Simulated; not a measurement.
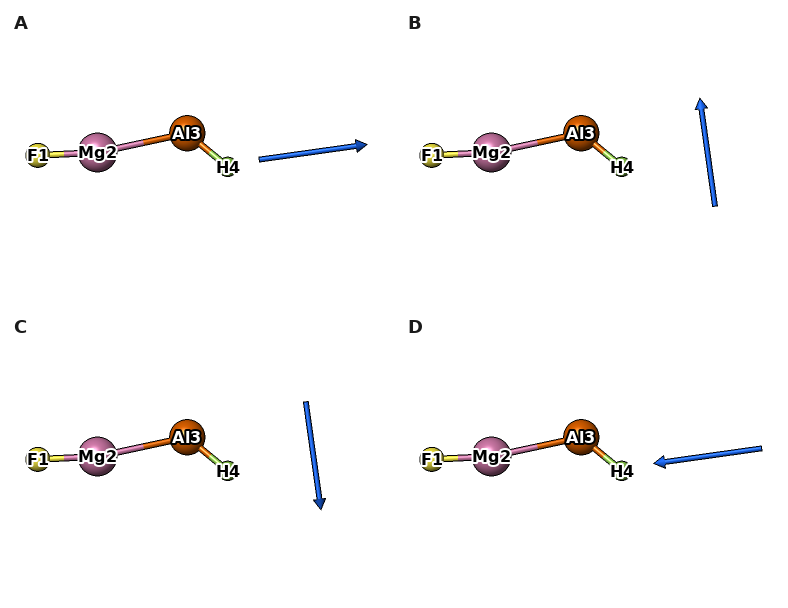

The same molecule four times, each with an arrow. The species is neutral and a spin doublet. The computed structure is the end point of a PBE0-D4/def2-TZVP optimisation. No frequency run is at hand to confirm it as a minimum. Properties computed with UKS PBE0-D4/def2-TZVP.

### Which arrow points along the dipole moment, from the negative to the positive end?

A. The dipole moment is 2.37 D; it points from the side of F1 to the side of H4 (the outermost atoms at the two ends).

Time and hardware: the PBE0-D4/def2-TZVP relaxation behind this (4 atoms in its input) took 13 s of wall time on 2 threads of Intel Xeon Platinum 8488C. The host was shared, and the program was a development build.
